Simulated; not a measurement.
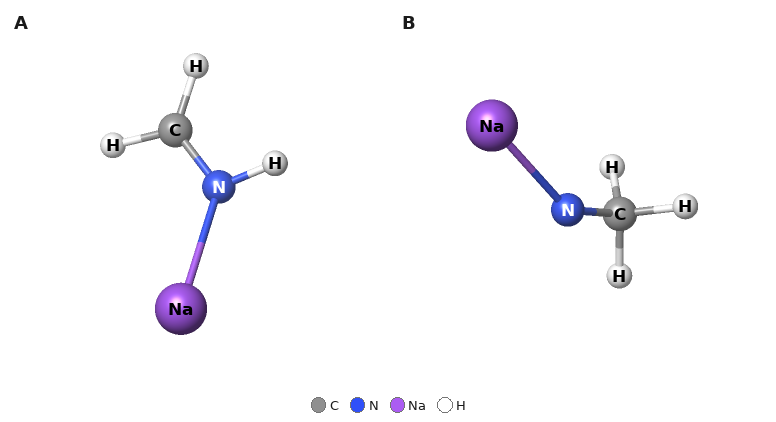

2 stationary structures of one formula. State: neutral, doublet. Geometries: PBE-D4/def2-SVP. Electronic energies: PBE-D4/def2-SVP, without zero-point energy. No frequency run is at hand to confirm each as a minimum.

### Which structure is the most stable?

A is lowest (C1); B lies 144.0 kJ/mol above it.

The determinant isn't a pure spin state (⟨S²⟩ up to 0.92).

Of two timed runs behind this (inputs of 6 atoms), the shorter needed 9 s of wall time and the longer 17 s, on 2 threads of Intel Xeon 6975P-C. The hosts were shared with other jobs. The program was a development build.
